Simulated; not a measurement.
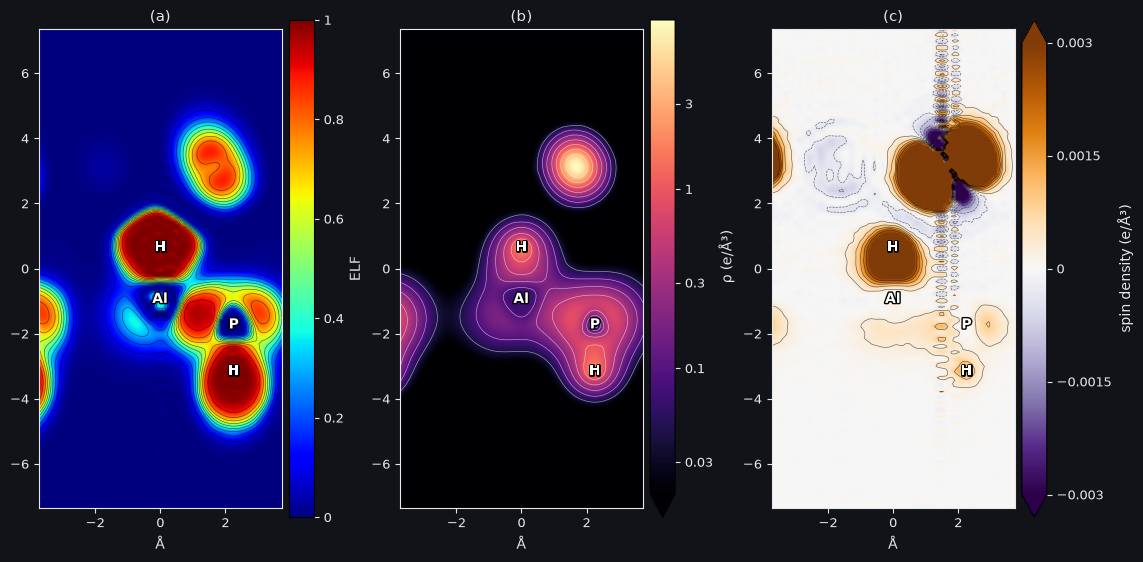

The picture shows: AlPH$_{2}$F (slab). (a) ELF; (b) valence charge density (pseudo); (c) magnetisation density (up minus down) on the (110) plane of the calculation cell, a cut from vacuum to vacuum.

Not relaxed (largest force 0.3 eV/Å); spin-polarised.

These are results of DFT PBE+D3(BJ), scalar-relativistic, plane waves, PAW, not measurements.

Core electrons are frozen (PAW), and the valence fields are smoothed inside the atomic spheres.

Interpret the plot.

Atoms in the plane: Al, P and H.
Atoms just off the plane (F, 0.3 Å away) can leave unmarked features too.
P–H (1.42 Å): ρ at the midpoint is about 1 e/Å³; the ELF climbs to about 1 towards the hydrogen, as it does in any bond to H (a covalent bond by its length).
Al–H (1.59 Å): ρ at the midpoint is about 0.47 e/Å³; the ELF peaks at about 1 in the valence shell of H, 0.5 Å from its nucleus, and is about 1 at the midpoint.
Al–P (2.39 Å): ρ is about 0.5 e/Å³ halfway; the ELF peaks at about 0.95 between the atoms.
The density dies away to nearly zero in the vacuum.
The spin density sits on F: +0.9 μB in one cell of 5 atoms: a single local moment. The cell of the calculation (5 atoms) carries 0.9 μB of net spin moment.

Timing: the PBE+D3(BJ) single point behind this (5 atoms in its input) took 2.5 min (wall time) on one thread of AMD EPYC 9R45 (Zen 5), with a peak memory of 0.97 GiB. Command: `dft run input.yaml --threads 1 --pin off --max-ram 3072MiB --backend cpu --events-out ev --progress --plain --runs-dir out`. The host was shared, and the program was a development build.
